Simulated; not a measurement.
C4H11B

```yaml
atoms:
  - { symbol: C, position_ang: [1.4829, 1.7966, -1.2558] }
  - { symbol: C, position_ang: [1.0190, 1.0150, -0.0329] }
  - { symbol: B, position_ang: [-0.1982, 0.0573, -0.2075] }
  - { symbol: C, position_ang: [-0.4157, -1.1879, 0.7041] }
  - { symbol: C, position_ang: [-1.8402, -1.7024, 0.8697] }
  - { symbol: H, position_ang: [0.6499, 2.3306, -1.7192] }
  - { symbol: H, position_ang: [2.2552, 2.5296, -1.0090] }
  - { symbol: H, position_ang: [1.8986, 1.1287, -2.0148] }
  - { symbol: H, position_ang: [1.8590, 0.5157, 0.4651] }
  - { symbol: H, position_ang: [0.6416, 1.7225, 0.7298] }
  - { symbol: H, position_ang: [-0.9997, 0.2885, -1.0793] }
  - { symbol: H, position_ang: [0.1915, -1.9551, 0.1871] }
  - { symbol: H, position_ang: [0.0827, -1.0701, 1.6740] }
  - { symbol: H, position_ang: [-2.3138, -1.8652, -0.1015] }
  - { symbol: H, position_ang: [-2.4581, -0.9819, 1.4118] }
  - { symbol: H, position_ang: [-1.8776, -2.6445, 1.4227] }
```

Geometry: PBE0-D4/def2-TZVP.

Level of theory: RKS PBE0-D4/def2-TZVPP.

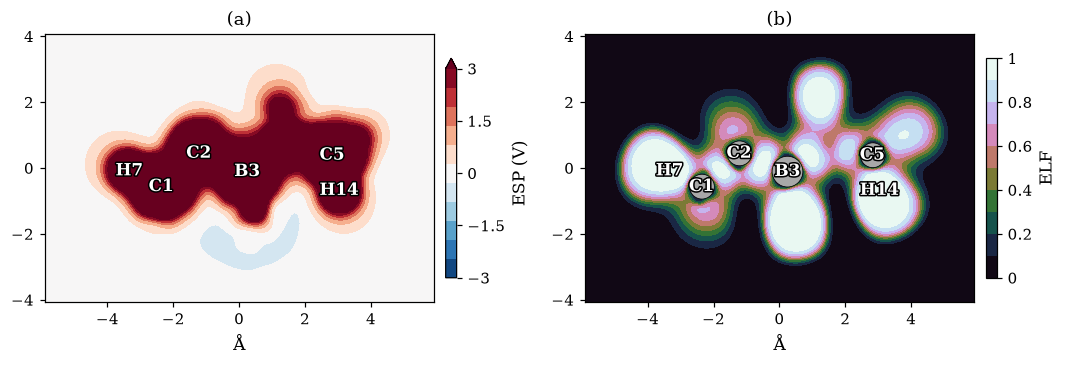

Figure 1. (a) electrostatic potential; (b) electron localisation function on the plane of atoms C1, C2 and B3. Grey discs cover the atomic cores in the ELF map.

> Describe what can be read from this map.

- The plane passes through C, B and H nuclei.
- C–C (1.52 Å): the ELF peaks at about 0.95 between the atoms, as expected for a shared electron pair.
- C–B (1.56 Å): the ELF peaks at about 0.95 between the atoms, as expected for localised, covalent bonding.
- C–H (1.09 Å): the ELF climbs to about 1 towards the hydrogen, as it does in any bond to H; an ordinary covalent bond to hydrogen.
- In this plane, outside the dense part of the molecule, the potential is most negative (−0.4 V) near H11, which lies off the plane.

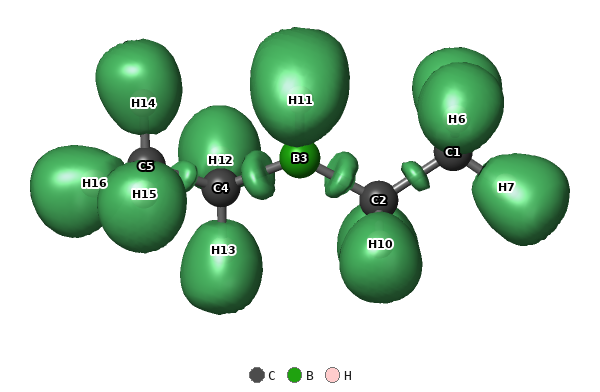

Figure 2. Isosurface of the ELF at 0.9 (green), seen at a tilt. Only the valence region is drawn (cores and ρ < 0.01 e/Å³ removed).

> Identify the bonds, lone pairs and shells in this picture.

The ELF exceeds this value in two regions between bonded B–C atoms (shared pairs), two regions between bonded C–C atoms (shared pairs) and eleven regions around hydrogen nuclei.

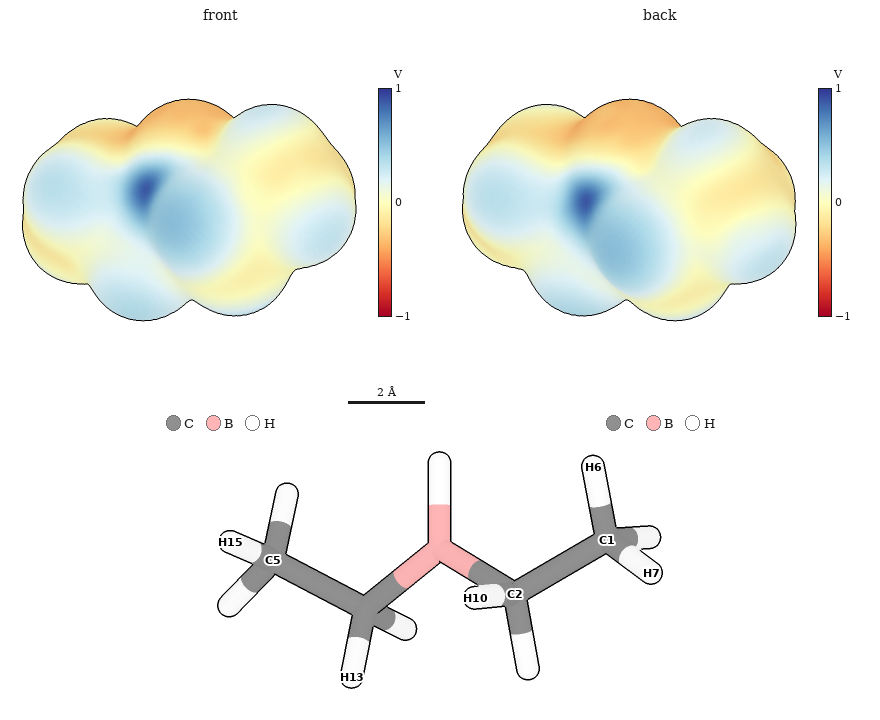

Figure 3. The molecular electrostatic potential painted on the density surface at 0.001 e/bohr³, seen from the front and from behind; red is negative and blue positive. The bare structure is drawn below in the same view.

> Where is the surface potential most negative and most positive?

The most negative region (about −0.4 V) lies over the C and H atoms, the most positive (about +0.8 V) over B3.

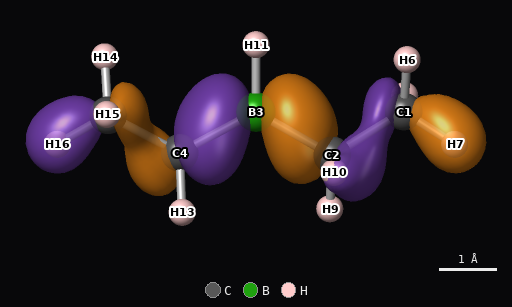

Figure 4. The HOMO at ±0.15 Å⁻³ᐟ² (orange and purple are the two phases), seen across its widest extent.

> Where does this orbital lie, and at what energy?

It lies mainly on B3 (about 20 %), C2 (about 20 %), C4 (about 20 %), C1 (about 10 %) and C5 (about 10 %). Its energy is −8.25 eV.

Timing: a run of the PBE0-D4/def2-TZVPP single point behind this (16 atoms in its input) took 14 s of wall time on 4 threads of AMD EPYC. Command: `dft run in.yaml --threads 4 --pin off --events-out ev --progress --plain --max-ram 10444MiB`. The host was shared, and the program was a development build.
